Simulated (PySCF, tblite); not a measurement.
# C₃H₂F₄: bond homolysis

What do calculations give for the bond homolysis of C₃H₂F₄ (`C=C(F)C(F)(F)F`)?

Programs: tblite 0.8.0 and PySCF 2.14.0, with routines of our own; each step states its level. All values are computed. Atoms count from 0.

## 1. The system as given

9 atoms, charge 0, multiplicity 1; geometry from: start built from the parent or by distance geometry.

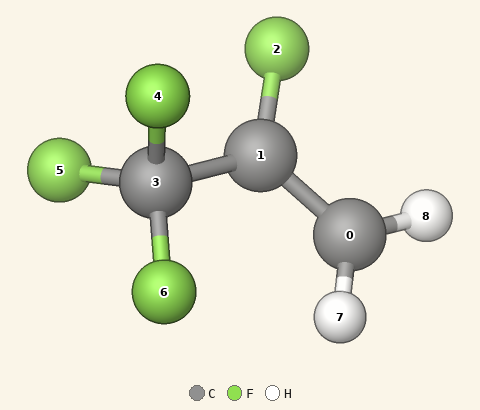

The starting geometry (carbon grey, fluorine green, hydrogen white).

## 2. Relaxing the molecule with GFN2-xTB

The job: settings as JSON, then the geometry in Å.

```
{"job": {"kind": "relax", "xc": "GFN2-xTB", "basis": "xTB"}, "charge": 0, "multiplicity": 1}
C      1.323200    -0.353000    -0.284300
C      0.306900     0.362600     0.272200
F      0.695600     1.340700     1.148800
C     -1.117100     0.054900    -0.020600
F     -1.685500    -0.301400     1.239100
F     -1.663300     1.197500    -0.522100
F     -1.242200    -1.025100    -0.859600
H      1.047600    -1.128100    -0.949500
H      2.361900    -0.136100    -0.074400
```

On the command line:

```
> OMP_NUM_THREADS=1 python redox_run.py task.json out
```

The driver reads the jobs from task.json and runs them one after another.

What it wrote:

```text
step      E/eV     max force
  0    -716.16043    4.119
  1    -716.43581    3.332
  2    -716.61690    1.227
  3    -716.67322    0.576
  4    -716.68903    0.305
  5    -716.69773    0.347
  6    -716.70528    0.254
  7    -716.70878    0.223
  8    -716.71119    0.158
  9    -716.71248    0.115
 10    -716.71319    0.102
 11    -716.71368    0.081
 12    -716.71431    0.082
 13    -716.71510    0.113
 14    -716.71579    0.086
 15    -716.71625    0.059
 16    -716.71660    0.058
 17    -716.71690    0.062
 18    -716.71708    0.047
 19    -716.71713    0.015
 20    -716.71714    0.009
```

Hardware: 1 thread of Arm Neoverse V1, shared host.

The steps of the relaxation:

```csv
step,energy from step 0 (eV),largest force (eV/Å)
0,0.0000,4.1194
1,-0.2754,3.3318
2,-0.4565,1.2267
3,-0.5128,0.5764
4,-0.5286,0.3047
5,-0.5373,0.3472
6,-0.5448,0.2543
7,-0.5484,0.2233
8,-0.5508,0.1584
9,-0.5521,0.1147
10,-0.5528,0.1020
11,-0.5532,0.0811
12,-0.5539,0.0816
13,-0.5547,0.1131
14,-0.5554,0.0863
15,-0.5558,0.0594
16,-0.5562,0.0581
17,-0.5565,0.0618
18,-0.5566,0.0469
19,-0.5567,0.0153
20,-0.5567,0.0088
```

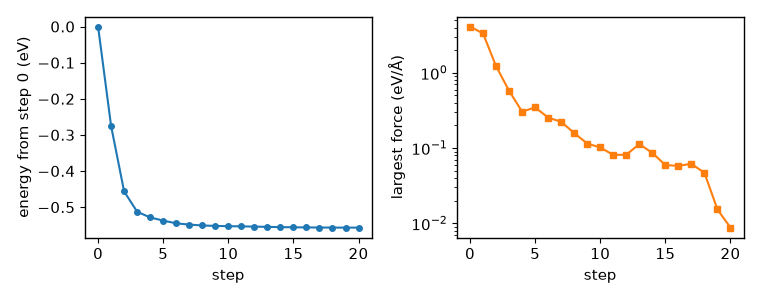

Energy and largest force along the relaxation.

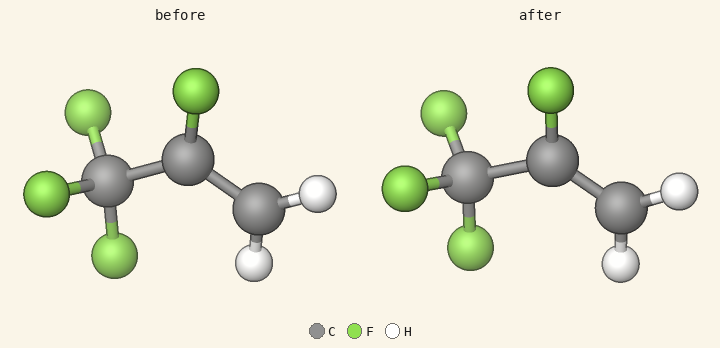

Before and after, at one scale.

Close pairs (by a distance rule), those that changed most:

```csv
bond,before (Å),after (Å),change (Å)
C3–F4,1.427,1.338,-0.089
C0–C1,1.362,1.318,-0.044
C3–F6,1.373,1.339,-0.035
C1–F2,1.370,1.340,-0.029
C1–C3,1.486,1.515,+0.029
C3–F5,1.362,1.338,-0.024
C0–H7,1.058,1.074,+0.016
C0–H8,1.082,1.075,-0.006
```

The final coordinates are the input of the step that follows.

## 3. Harmonic vibrations with GFN2-xTB

The job: settings as JSON, then the geometry in Å.

```
{"job": {"kind": "ir", "xc": "GFN2-xTB", "basis": "xTB"}, "charge": 0, "multiplicity": 1}
C      1.359007    -0.366370    -0.297951
C      0.380673     0.313897     0.264389
F      0.599526     1.322774     1.119219
C     -1.098042     0.072970     0.039985
F     -1.736951    -0.241110     1.173159
F     -1.712541     1.145730    -0.472220
F     -1.298857    -0.937393    -0.815093
H      1.148791    -1.169014    -0.979504
H      2.385518    -0.129498    -0.082342
```

What it wrote:

```text
mode    cm-1     km/mol
  1      25.6      2.25
  2     200.5      3.33
  3     206.7      1.94
  4     338.2      3.09
  5     381.0      5.06
  6     441.5     14.17
  7     518.3     13.96
  8     561.0     43.70
  9     617.3      0.23
 10     723.4      0.10
 11     748.8      4.79
 12     905.8     22.26
 13     933.8     22.10
 14    1067.5    357.69
 15    1083.4    215.20
 16    1092.7    278.72
 17    1251.0    103.52
 18    1353.0      7.89
 19    1723.7     62.29
 20    3131.5      4.35
 21    3175.3      0.37
ZPE 122.497  H(298)-E 142.704  G(298)-E 40.984 kJ/mol  S 341.17 J/(mol K)
```

Hardware: 1 thread of Arm Neoverse V1, shared host.

Which atoms move in the most intense modes:

```csv
cm⁻¹,km/mol,atoms
561,43.7,"F6 28 %, C1 16 %, C0 15 %"
906,22.3,"H8 41 %, H7 36 %, C0 22 %"
934,22.1,"H7 31 %, F2 24 %, C0 23 %, H8 17 %"
1068,357.7,"C3 73 %, F4 12 %, F5 12 %"
1083,215.2,C3 71 %
1093,278.7,"C3 50 %, F6 16 %, C1 11 %"
1251,103.5,"C1 51 %, C3 28 %"
1724,62.3,"C1 56 %, C0 39 %"
```

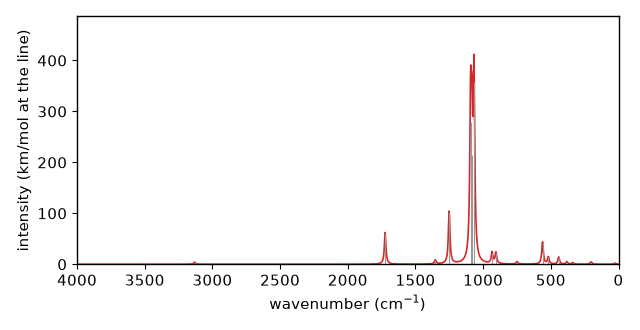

The infrared spectrum from these modes, unscaled. Lines are broadened to a width of 14 cm⁻¹ (Lorentzian).

## 4. Relaxing the molecule at PBE0-D3(BJ)/def2-SVP

Settings changed since step 3:

```diff
@@ -1,2 +1,2 @@
-{"job": {"kind": "ir", "xc": "GFN2-xTB", "basis": "xTB"}, "charge": 0, "multiplicity": 1}
+{"job": {"xc": "PBE0", "basis": "def2-SVP", "d3": "d3bj", "grid": 1, "kind": "geom"}, "charge": 0, "multiplicity": 1}
 C      1.359007    -0.366370    -0.297951
```

What it wrote:

```text
step   0  E = -513.97225479  max force = 0.012416
step   1  E = -513.97244792  max force = 0.011791
step   2  E = -513.97301687  max force = 0.005153
step   3  E = -513.97324400  max force = 0.003390
step   4  E = -513.97335365  max force = 0.001245
step   5  E = -513.97340899  max force = 0.000598
step   6  E = -513.97346565  max force = 0.000977
step   7  E = -513.97351048  max force = 0.001368
step   8  E = -513.97352246  max force = 0.000611
step   9  E = -513.97352402  max force = 0.000093
optimisation converged
```

Wall time 39 s (1 thread of Arm Neoverse V1, shared host).

Relaxation path:

```csv
step,energy from step 0 (eV),largest force component (eV/Å)
0,0.0000,0.6385
1,-0.0053,0.6063
2,-0.0207,0.2650
3,-0.0269,0.1743
4,-0.0299,0.0640
5,-0.0314,0.0308
6,-0.0329,0.0502
7,-0.0342,0.0703
8,-0.0345,0.0314
9,-0.0345,0.0048
```

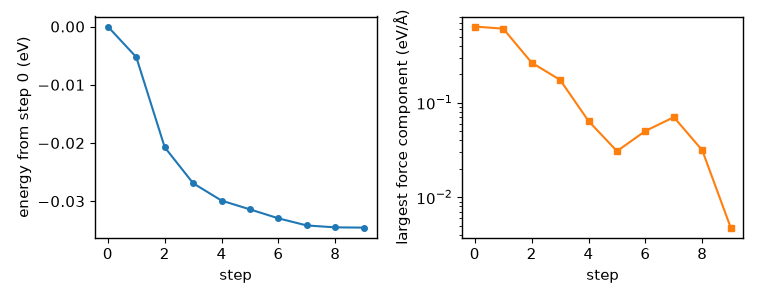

Energy and largest force along the relaxation.

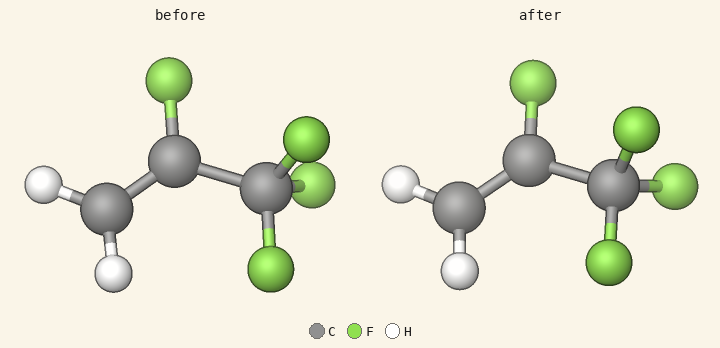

The geometry before (left) and after (right).

Close pairs (by a distance rule), those that changed most:

```csv
bond,before (Å),after (Å),change (Å)
C0–H8,1.075,1.091,+0.016
C0–H7,1.074,1.089,+0.015
C1–F2,1.340,1.326,-0.014
C3–F6,1.339,1.330,-0.009
C1–C3,1.515,1.506,-0.008
C0–C1,1.318,1.325,+0.007
C3–F5,1.338,1.332,-0.006
C3–F4,1.338,1.332,-0.006
```

The final coordinates are the input of the step that follows.

```csv
at the end point,value
point group (found at 0.08 Å tolerance),Cs
"rotational constants (GHz, main isotopes)","3.729, 2.487, 2.014"
dipole moment (D),1.94
```

## 5. Single point (C₃H₂F₄): M06-2X/def2-TZVP

Geometry: PBE0-D3(BJ)/def2-SVP.

The job: settings as JSON, then the geometry in Å.

```
{"job": {"kind": "sp", "xc": "M06-2X", "basis": "def2-TZVP", "grid": 3}, "charge": 0, "multiplicity": 1}
C      1.345752    -0.501933     0.013365
C      0.318172     0.256908     0.364077
F      0.389372     1.190629     1.302791
C     -1.064590     0.187182    -0.229695
F     -1.966816    -0.105672     0.706120
F     -1.406496     1.357958    -0.766032
F     -1.129375    -0.743161    -1.177737
H      1.225400    -1.253665    -0.765178
H      2.313156    -0.377580     0.502139
```

What it wrote:

```text
coarse grid: 41688 points
cycle   1  E = -514.7354215794  dE =  1.352e+00  |g| = 1.003e+00  |ddm| = 2.533e+00
cycle   2  E = -514.6619528008  dE =  7.347e-02  |g| = 1.278e+00  |ddm| = 1.150e+00
cycle   3  E = -514.9126605724  dE = -2.507e-01  |g| = 6.319e-02  |ddm| = 5.783e-01
cycle   4  E = -514.9132227129  dE = -5.621e-04  |g| = 3.922e-02  |ddm| = 6.563e-02
cycle   5  E = -514.9135417448  dE = -3.190e-04  |g| = 1.100e-02  |ddm| = 2.899e-02
cycle   6  E = -514.9135656194  dE = -2.387e-05  |g| = 3.105e-03  |ddm| = 9.260e-03
cycle   7  E = -514.9135675872  dE = -1.968e-06  |g| = 7.828e-04  |ddm| = 2.430e-03
final grid: 119024 points
cycle   8  E = -514.9143536945  dE = -1.063e-05  |g| = 2.381e-03  |ddm| = 1.982e-02
cycle   9  E = -514.9143538132  dE = -1.187e-07  |g| = 2.286e-03  |ddm| = 3.323e-03
cycle  10  E = -514.9143545636  dE = -7.504e-07  |g| = 3.497e-04  |ddm| = 1.392e-03
cycle  11  E = -514.9143545853  dE = -2.164e-08  |g| = 1.194e-04  |ddm| = 2.779e-04
cycle  12  E = -514.9143545882  dE = -2.984e-09  |g| = 3.635e-05  |ddm| = 9.892e-05
converged SCF energy = -514.9143545882
```

Run time: 21 s. Hardware: 1 thread of Arm Neoverse V1, shared host; peak memory 0.92 GiB.

## 6. Optimising the geometry with GFN2-xTB

This step treats C2H2F radical, labelled `C=[C]F` (the label fixes atoms and charge, not where charge and spin sit).

The job: settings as JSON, then the geometry in Å.

```
{"job": {"kind": "relax", "xc": "GFN2-xTB", "basis": "xTB"}, "charge": 0, "multiplicity": 2}
C      1.362000    -0.508100     0.008100
C      0.307400     0.265600     0.341100
F      0.406800     1.183000     1.306000
H      1.222900    -1.239000    -0.785800
H      2.309900    -0.381400     0.513500
```

What it wrote:

```text
step      E/eV     max force
  0    -269.06866    3.079
  1    -269.14672    2.263
  2    -269.18573    0.471
  3    -269.19423    0.398
  4    -269.20438    0.402
  5    -269.20860    0.402
  6    -269.21514    0.228
  7    -269.21745    0.227
  8    -269.22064    0.212
  9    -269.22285    0.170
 10    -269.22421    0.123
 11    -269.22472    0.073
 12    -269.22502    0.068
 13    -269.22525    0.053
 14    -269.22533    0.021
 15    -269.22533    0.004
```

Hardware: 1 thread of Arm Neoverse V1, shared host.

Step by step:

```csv
step,energy from step 0 (eV),largest force (eV/Å)
0,0.0000,3.0788
1,-0.0781,2.2628
2,-0.1171,0.4710
3,-0.1256,0.3977
4,-0.1357,0.4017
5,-0.1399,0.4022
6,-0.1465,0.2277
7,-0.1488,0.2266
8,-0.1520,0.2118
9,-0.1542,0.1704
10,-0.1556,0.1227
11,-0.1561,0.0726
12,-0.1564,0.0681
13,-0.1566,0.0534
14,-0.1567,0.0206
15,-0.1567,0.0037
```

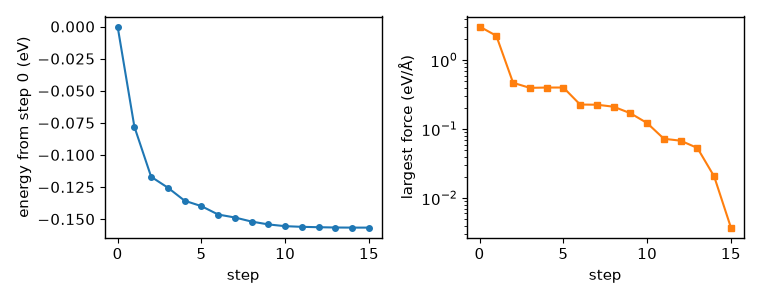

Energy and force, step by step.

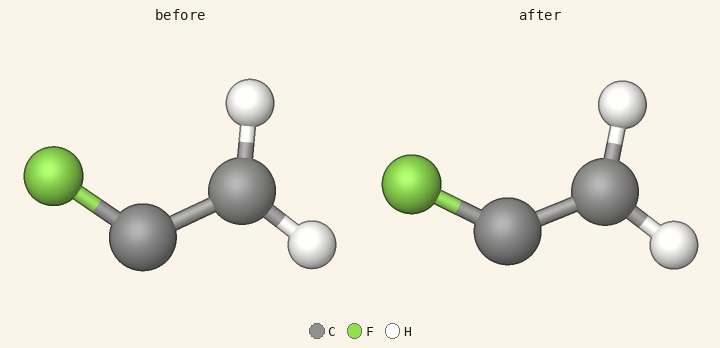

Before and after, at one scale.

Distances of close pairs at the start and the end, largest changes first:

```csv
bond,before (Å),after (Å),change (Å)
C0–C1,1.350,1.296,-0.054
C1–F2,1.335,1.319,-0.016
C0–H3,1.088,1.075,-0.014
C0–H4,1.082,1.090,+0.008
```

The end geometry stands in the next job.

## 7. Vibrational analysis with GFN2-xTB

The job: settings as JSON, then the geometry in Å.

```
{"job": {"kind": "ir", "xc": "GFN2-xTB", "basis": "xTB"}, "charge": 0, "multiplicity": 2}
C      1.358132    -0.496005     0.013098
C      0.382349     0.272503     0.383612
F      0.299735     1.220405     1.297375
H      1.216678    -1.219562    -0.768584
H      2.352202    -0.457278     0.457323
```

What it wrote:

```text
mode    cm-1     km/mol
  1     377.5      1.08
  2     546.5     10.44
  3     838.7     36.84
  4     921.5     24.70
  5    1120.5    125.28
  6    1337.9      0.64
  7    1778.1    189.03
  8    2906.9      4.07
  9    3132.0      0.93
ZPE 77.515  H(298)-E 89.205  G(298)-E 12.360 kJ/mol  S 257.74 J/(mol K)
```

Which atoms move in the most intense modes:

```csv
cm⁻¹,km/mol,atoms
378,1.1,"C1 35 %, F2 24 %, H4 20 %, C0 12 %"
546,10.4,"H4 37 %, C1 27 %, H3 23 %"
839,36.8,"H3 59 %, H4 20 %, C0 20 %"
922,24.7,"H3 33 %, C0 27 %, H4 21 %, F2 18 %"
1120,125.3,"C1 44 %, F2 29 %, H4 14 %, C0 13 %"
1778,189.0,"C1 58 %, C0 38 %"
2907,4.1,H4 93 %
3132,0.9,H3 92 %
```

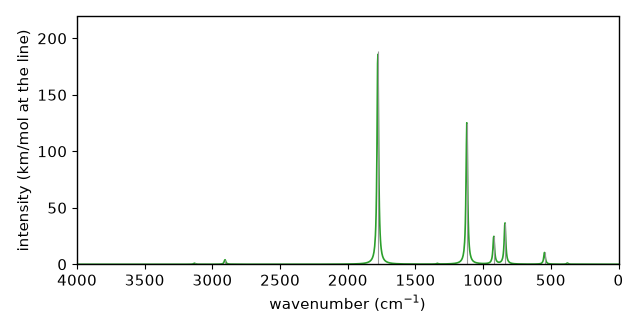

The infrared spectrum from these modes, unscaled. Lines are broadened to a width of 14 cm⁻¹ (Lorentzian).

## 8. Geometry optimisation at PBE0-D3(BJ)/def2-SVP

This step treats C2H2F radical, labelled `C=[C]F` (the label fixes atoms and charge, not where charge and spin sit).

The job: settings as JSON, then the geometry in Å.

```
{"job": {"xc": "PBE0", "basis": "def2-SVP", "d3": "d3bj", "grid": 1, "kind": "geom"}, "charge": 0, "multiplicity": 2}
C      1.358132    -0.496005     0.013098
C      0.382349     0.272503     0.383612
F      0.299735     1.220405     1.297375
H      1.216678    -1.219562    -0.768584
H      2.352202    -0.457278     0.457323
```

What it wrote:

```text
step   0  E = -176.81454422  max force = 0.027904
step   1  E = -176.80998203  max force = 0.022498
step   2  E = -176.81376984  max force = 0.014956
step   3  E = -176.81546416  max force = 0.010074
step   4  E = -176.81585519  max force = 0.004075
step   5  E = -176.81589411  max force = 0.000529
step   6  E = -176.81589655  max force = 0.000210
optimisation converged
```

Wall time 7.2 s (1 thread of Arm Neoverse V1, shared host).

The steps of the relaxation: (the energy doesn't fall at every step)

```csv
step,energy from step 0 (eV),largest force component (eV/Å)
0,0.0000,1.4349
1,0.1241,1.1569
2,0.0211,0.7691
3,-0.0250,0.5180
4,-0.0357,0.2095
5,-0.0367,0.0272
6,-0.0368,0.0108
```

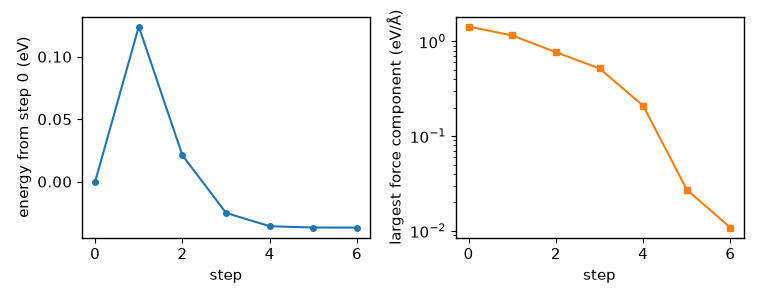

Energy and largest force along the relaxation.

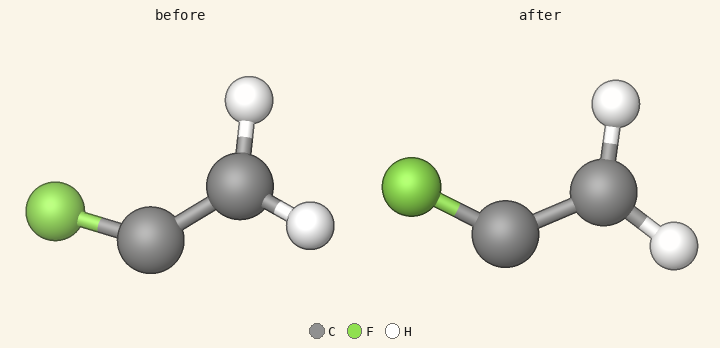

The geometry before (left) and after (right).

Distances of close pairs at the start and the end, largest changes first:

```csv
bond,before (Å),after (Å),change (Å)
C0–C1,1.296,1.318,+0.022
C1–F2,1.319,1.298,-0.021
C0–H3,1.075,1.091,+0.016
C0–H4,1.090,1.097,+0.007
```

Where it ended (Å):

```xyz
5
charge 0, multiplicity 2
C     1.38306   -0.32825   -0.12297
C     0.35857    0.18407    0.52885
F     0.24291    0.55081    1.76894
H     1.28802   -0.57718   -1.18046
H     2.33689   -0.50974    0.38738
```

```csv
at the end point,value
point group (found at 0.08 Å tolerance),Cs
"rotational constants (GHz, main isotopes)","116.2, 10.249, 9.418"
dipole moment (D),0.87
⟨S²⟩,0.765
```

## 9. Relaxing the molecule with GFN2-xTB

This step treats CF₃ radical, labelled `F[C](F)F` (the label fixes atoms and charge, not where charge and spin sit).

The job: settings as JSON, then the geometry in Å.

```
{"job": {"kind": "relax", "xc": "GFN2-xTB", "basis": "xTB"}, "charge": 0, "multiplicity": 2}
C     -1.048300     0.181100    -0.235000
F     -1.977500    -0.097000     0.683100
F     -1.389000     1.350300    -0.762800
F     -1.131900    -0.728500    -1.198300
```

What it wrote:

```text
step      E/eV     max force
  0    -442.07059    1.995
  1    -442.12959    0.979
  2    -442.17629    0.423
  3    -442.18338    0.094
  4    -442.18362    0.021
  5    -442.18364    0.013
  6    -442.18365    0.011
  7    -442.18366    0.007
```

Along the way:

```csv
step,energy from step 0 (eV),largest force (eV/Å)
0,0.0000,1.9953
1,-0.0590,0.9794
2,-0.1057,0.4227
3,-0.1128,0.0942
4,-0.1130,0.0208
5,-0.1131,0.0135
6,-0.1131,0.0112
7,-0.1131,0.0071
```

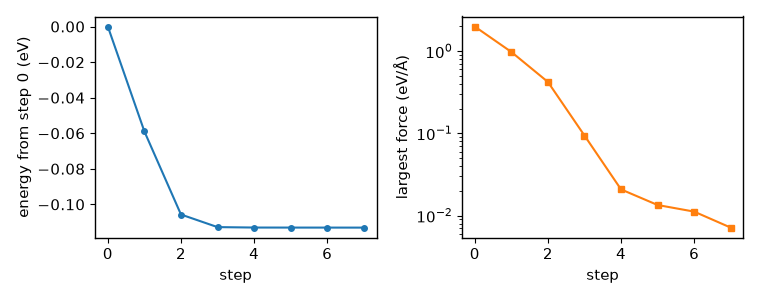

Energy and force, step by step.

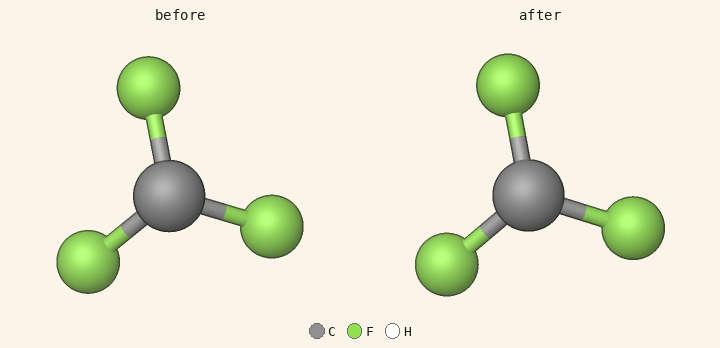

The geometry before (left) and after (right).

Distances of close pairs at the start and the end, largest changes first:

```csv
bond,before (Å),after (Å),change (Å)
C0–F1,1.336,1.320,-0.015
C0–F3,1.328,1.320,-0.007
C0–F2,1.327,1.320,-0.007
```

The end geometry stands in the next job.

## 10. Harmonic vibrations with GFN2-xTB

The job: settings as JSON, then the geometry in Å.

```
{"job": {"kind": "ir", "xc": "GFN2-xTB", "basis": "xTB"}, "charge": 0, "multiplicity": 2}
C     -1.127071     0.184380    -0.264638
F     -1.959830    -0.113316     0.715583
F     -1.357475     1.383697    -0.765985
F     -1.102433    -0.748909    -1.198012
```

What it wrote:

```text
mode    cm-1     km/mol
  1     435.7     12.70
  2     435.9     12.70
  3     532.1     28.13
  4    1014.0      8.56
  5    1206.4    342.39
  6    1206.6    342.40
ZPE 28.895  H(298)-E 40.967  G(298)-E -38.871 kJ/mol  S 267.77 J/(mol K)
```

The strongest bands and the atoms that carry them (share of the mass-weighted mode):

```csv
cm⁻¹,km/mol,atoms
436,12.7,"F3 38 %, F1 30 %, F2 23 %"
436,12.7,"F2 38 %, F1 30 %, F3 23 %"
532,28.1,"C0 46 %, F2 18 %, F1 18 %, F3 18 %"
1014,8.6,"C0 36 %, F1 21 %, F3 21 %, F2 21 %"
1206,342.4,"C0 71 %, F1 18 %"
1207,342.4,"C0 71 %, F3 18 %, F2 11 %"
```

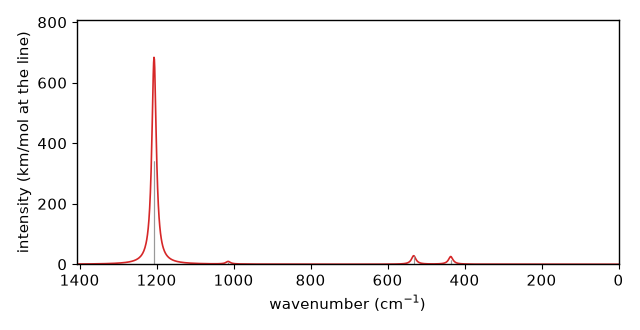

The infrared spectrum from these modes, unscaled. Lines are broadened to a width of 14 cm⁻¹ (Lorentzian).

(Continued in part 2 of 3.)
